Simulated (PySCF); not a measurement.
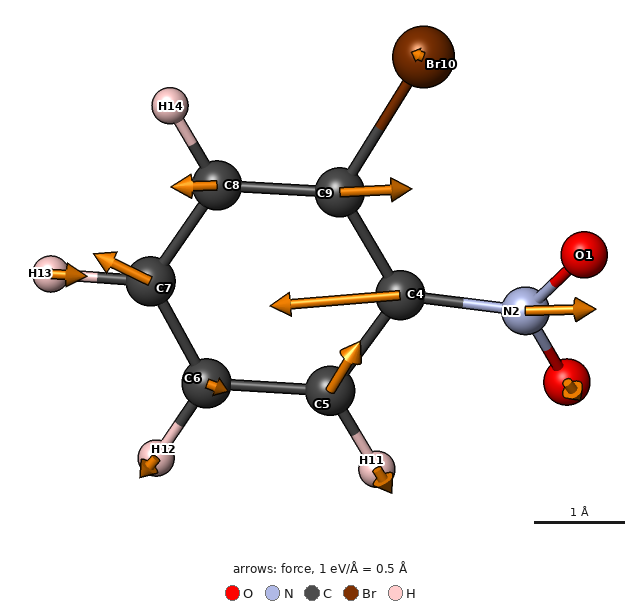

Starting geometry of C6H4BrNO2 with the computed forces as orange arrows. Style: ball-and-stick. Shown from a free direction.

The start comes from GFN2-xTB. Its atoms were then displaced at random by about 0.01 Å.

Theory: PySCF, PBE0-D3(BJ)/def2-SVP geometry optimisation, gas phase. 

Q: Is this structure relaxed? If not, where do the atoms go?

A: It isn't relaxed: the largest force vector, on a C atom, is 2.95 eV/Å. The final displacements have little in common with the starting forces (cosine between the two patterns 0.20). The largest move after the best rigid fit is that of an O atom, 0.22 Å. Largest moves by element: O 0.22 Å, Br 0.07 Å, H 0.04 Å, C 0.04 Å, N 0.03 Å. Some distances before and after: Br–O 2.856 → 2.988 Å, C–N 1.408 → 1.469 Å, C–C 1.422 → 1.394 Å, C–H 1.118 → 1.092 Å. Among the angles between lasting bonds that change: C–C–C 117.9° → 120.9°, C–C–Br 121.6° → 123.9°. Over 14 geometry steps the energy falls by 14.4 kJ/mol.

Cost: the PBE0-D3(BJ)/def2-SVP geometry optimisation behind this (14 atoms in its input) took 4.8 min of wall time on one thread of Arm Neoverse V1, with a peak memory of 0.83 GiB. The host was shared with other jobs.
